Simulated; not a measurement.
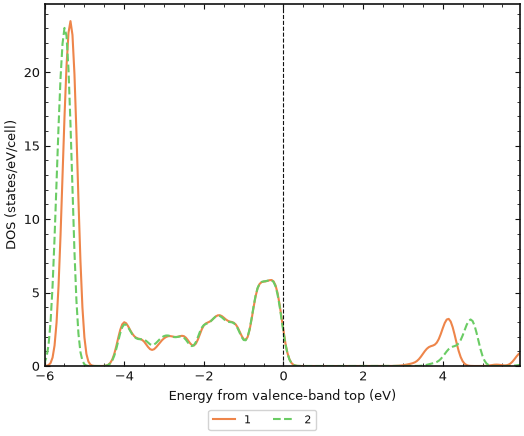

Total densities of states of ZnBr2, space group R-3m (No. 166), 3 atoms in the cell, CdCl2 (3R octahedral) bulk type, biaxial (xy) strain +3.5%, by two methods on the same cell. The curves are built from the levels of the k mesh with Gaussians 0.3 eV wide, which also blur the band edges. Each is counted from its own valence-band top.

Question: Which curve is which? The methods: PBE, r2SCAN.

Answer: 1 is PBE; 2 is r2SCAN. PBE gives a gap of 2.94 eV and r2SCAN gives a gap of 3.60 eV.

Settings. PBE: DFT, PBE, plane waves, PAW, no spin polarisation, 8×8×8 k mesh, 420 eV cutoff, Fermi-Dirac smearing of 0.02 eV. r2SCAN: DFT, r2SCAN, plane waves, PAW, no spin polarisation, 8×8×8 k mesh, 500 eV cutoff.

Wall-clock times with 3 atoms in the input: PBE single point, 7.2 s; r2SCAN single point, 15 s. They ran on 4 threads (processor not recorded). This isn't a like-for-like benchmark. The program was a development build.
